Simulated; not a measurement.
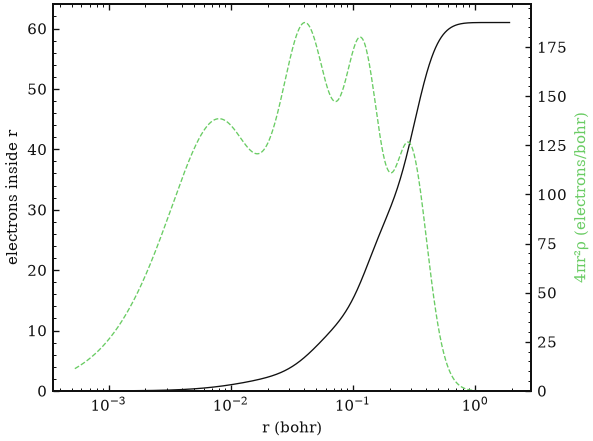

System: the americium ion Am³⁴⁺, configuration [Kr] 4d10 4f14 5s1 (high spin). Method: scalar-relativistic Kohn-Sham, PBE, spin-polarised, spherical densities, finite nucleus; computed with the in-house radial solver.

```
Z 95
configuration [Kr] 4d10 4f14 5s1 5p0 6s0 5d0
relativity scalar-relativistic
functional pbe,pbe
spin polarised
nucleus finite rms 5.9048 fm
c 137.035999084
```

The plot shows the number of electrons inside radius r (solid) and the radial density 4πr²ρ (dashed).

What does the plot show?

Answer. The count levels off at 61 electrons. Half of them lie within 0.204 bohr, 90 % within 0.436 bohr and 99 % within 0.663 bohr. The radial density has minima at 0.0165, 0.0720 and 0.205 bohr, where the count stands at 1.8, 10.8 and 30.7; these part the shells that the density resolves.

Timing: the run behind this took 0.23 s (wall time) on one thread (processor not recorded).
